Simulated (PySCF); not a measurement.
**Run report: C₂H₇ClSi₂, NMR shielding calculation**

System: C₂H₇ClSi₂.
Method: GIAO PBE0/pcSseg-1 NMR shielding, non-relativistic, gas phase (PySCF 2.14.0).

The geometry comes from this level: GFN2-xTB, MD frame at 625 fs, 400 K. It belongs to a series of runs on one base structure; here: MD frame at 625 fs, 400 K. Figures and captions count atoms from 1; the log counts them from 0 in places.

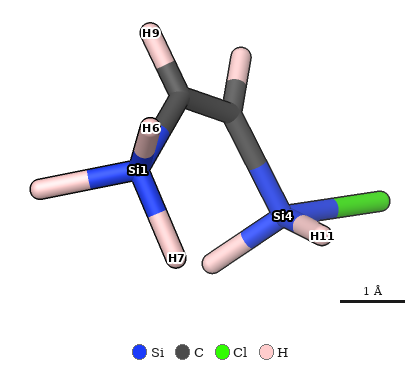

The structure as given in the input (stick view, seen at a tilt; atoms are numbered from 1 in the order of the input).

## Input file
```
{"job": {"kind": "nmr", "xc": "PBE0", "basis": "pcSseg-1", "pop": false}, "charge": 0, "multiplicity": 1}
Si    -2.912400     0.330900     0.054100
C     -1.283700     1.158800     0.118200
C     -0.111400     0.665500     0.566800
Si     0.224900    -0.954300     1.397800
Cl     2.003800    -0.991800     2.367700
H     -3.891400     1.304500     0.558200
H     -3.024800    -0.978700     0.791200
H     -3.379800    -0.080700    -1.396400
H     -1.247400     2.100100    -0.450400
H      0.729900     1.364800     0.383500
H     -0.752500    -0.912400     2.402200
H      0.152600    -1.863300     0.288300
```

The first line tells a small driver script what to run in PySCF; the rest is the geometry in Å.

Launch command:
```bash
OMP_NUM_THREADS=1 python <driver script> task.json out
```

## Log
```
coarse grid: 11384 points
cycle   1  E = -1118.9964663188  dE =  2.588e-01  |g| = 3.443e-01  |ddm| = 3.135e+00
cycle   2  E = -1118.9911052833  dE =  5.361e-03  |g| = 3.755e-01  |ddm| = 7.225e-01
cycle   3  E = -1119.0280263635  dE = -3.692e-02  |g| = 3.045e-02  |ddm| = 4.067e-01
cycle   4  E = -1119.0281461201  dE = -1.198e-04  |g| = 2.429e-02  |ddm| = 5.206e-02
cycle   5  E = -1119.0282892475  dE = -1.431e-04  |g| = 6.298e-03  |ddm| = 2.367e-02
cycle   6  E = -1119.0282986964  dE = -9.449e-06  |g| = 2.131e-03  |ddm| = 7.572e-03
final grid: 95624 points
cycle   7  E = -1119.0550826150  dE = -1.235e-05  |g| = 6.664e-03  |ddm| = 1.623e-02
cycle   8  E = -1119.0550722650  dE =  1.035e-05  |g| = 8.905e-03  |ddm| = 1.494e-02
cycle   9  E = -1119.0550939261  dE = -2.166e-05  |g| = 1.406e-03  |ddm| = 8.917e-03
cycle  10  E = -1119.0550943858  dE = -4.597e-07  |g| = 3.776e-04  |ddm| = 1.320e-03
cycle  11  E = -1119.0550944227  dE = -3.693e-08  |g| = 3.478e-05  |ddm| = 3.557e-04
cycle  12  E = -1119.0550944230  dE = -2.701e-10  |g| = 9.546e-06  |ddm| = 5.341e-05
```

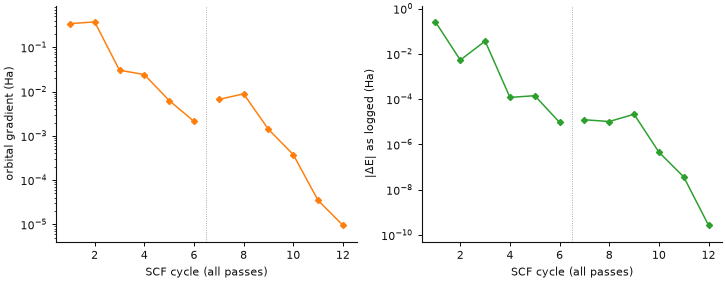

Convergence of the self-consistent field: orbital gradient and size of the energy change against the SCF cycle. The dotted line marks the change from a coarse to the final integration grid. The first 6 cycles use a coarse grid, the final grid takes over at cycle 7, and the field converges after 12 cycles in all.

```
converged SCF energy = -1119.0550944230

GIAO shielding tensors (ppm)
atom      isotropic    diamagn.    paramagn.     s11        s22        s33       span
  0 Si     435.610     879.100    -443.490    401.040    427.718    478.071     77.031
  1 C       37.253     259.304    -222.051    -85.070     20.089    176.741    261.811
  2 C       18.711     260.859    -242.148   -102.540     -2.023    160.696    263.237
  3 Si     376.824     879.494    -502.670    317.438    358.424    454.609    137.171
  4 Cl    1017.526    1148.054    -130.528    982.767   1007.951   1061.861     79.093
  5 H       27.425      27.381       0.045     24.593     25.321     32.361      7.768
  6 H       26.885      27.913      -1.028     23.201     27.173     30.282      7.081
  7 H       26.200      26.703      -0.503     23.834     24.159     30.607      6.773
  8 H       24.318      31.240      -6.922     22.629     23.122     27.204      4.575
  9 H       24.025      32.363      -8.338     20.957     22.864     28.254      7.297
 10 H       26.550      29.985      -3.436     21.425     26.500     31.725     10.300
 11 H       26.372      29.671      -3.300     21.723     26.473     30.919      9.196
```

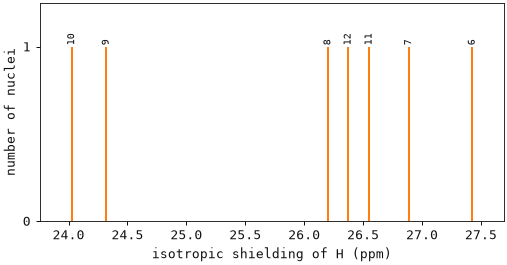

Isotropic shieldings of the hydrogen nuclei in this fixed geometry, labelled by atom number; shielding grows to the right, so chemical shift grows to the left. The least shielded is H10 (24.0 ppm), the most shielded H6 (27.4 ppm).

## Results in brief

```csv
quantity,value
outcome,converged
total energy,−1119.055094 hartree
HOMO,−8.07 eV
LUMO,−1.26 eV
dipole moment,0.78 D
"isotropic shielding, Si",376.8 to 435.6 ppm
"isotropic shielding, C",18.7 to 37.3 ppm
"isotropic shielding, Cl",1017.5 ppm
"isotropic shielding, H",24.0 to 27.4 ppm
hardware,"1 CPU thread, shared host"
wall time,33 s
peak memory,0.73 GiB
```

Hardware: one thread of Intel Xeon at 2.5 GHz. The machine was shared with other jobs.
